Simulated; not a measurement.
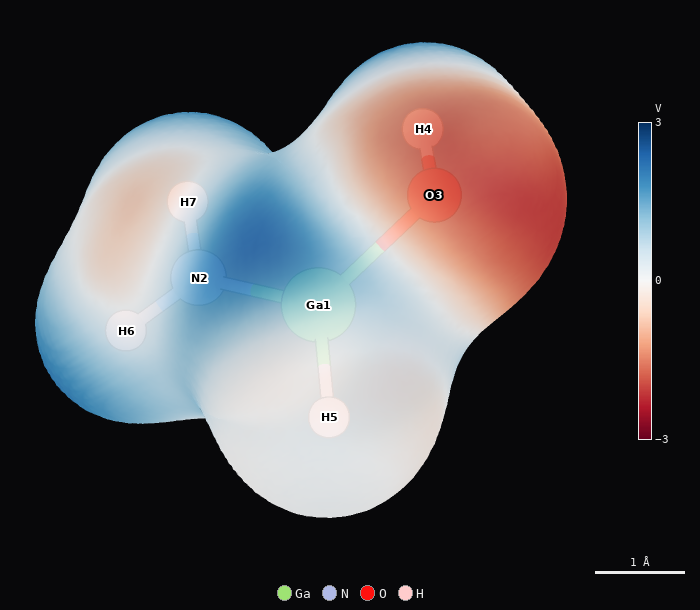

GaH4NO. The molecular electrostatic potential painted on the density surface at 0.004 e/bohr³, seen at a tilt; red is negative and blue positive.

All numbers below come from RKS revPBE-D4/def2-SVP.

Input file:

```
crystal:
  periodic: [false, false, false]
  atoms:
    - { symbol: Ga, position_ang: [-0.018876, -0.516488, 0.792639] }
    - { symbol: "N", position_ang: [0.155537, 1.041266, -0.281564] }
    - { symbol: O, position_ang: [-0.610214, -1.642932, -0.504235] }
    - { symbol: H, position_ang: [-0.704664, -0.941255, -1.178132] }
    - { symbol: H, position_ang: [0.093132, -0.733948, 2.328976] }
    - { symbol: H, position_ang: [0.569083, 1.912455, 0.070203] }
    - { symbol: H, position_ang: [0.516101, 0.880702, -1.228087] }
basis:
  gaussian: { orbitals: def2-SVP }
hamiltonian:
  xc: revpbe
  dispersion: d4
relax:
  f_tol: 0.03
  max_steps: 50
output:
  orbitals: {}
```

Run with:

```sh
dft run input.yaml --threads 2 --pin off --max-ram 3072MiB --backend cpu --events-out ev --progress --plain --runs-dir out
```

The fields are those of the relaxed geometry.

> Where is the surface potential most negative and most positive?

The most negative region (about −2.1 V, or −48 kcal/mol for a unit charge) lies over O3, the most positive (about +2.7 V, or +62 kcal/mol for a unit charge) over H4. O3 is a likely acceptor of a hydrogen bond.

Time and hardware: the revPBE-D4/def2-SVP relaxation behind this (7 atoms in its input) took 6.1 s on 2 threads of Intel Xeon Platinum 8488C (Sapphire Rapids), with a peak memory of 0.13 GiB. The host was shared, and the program was a development build.
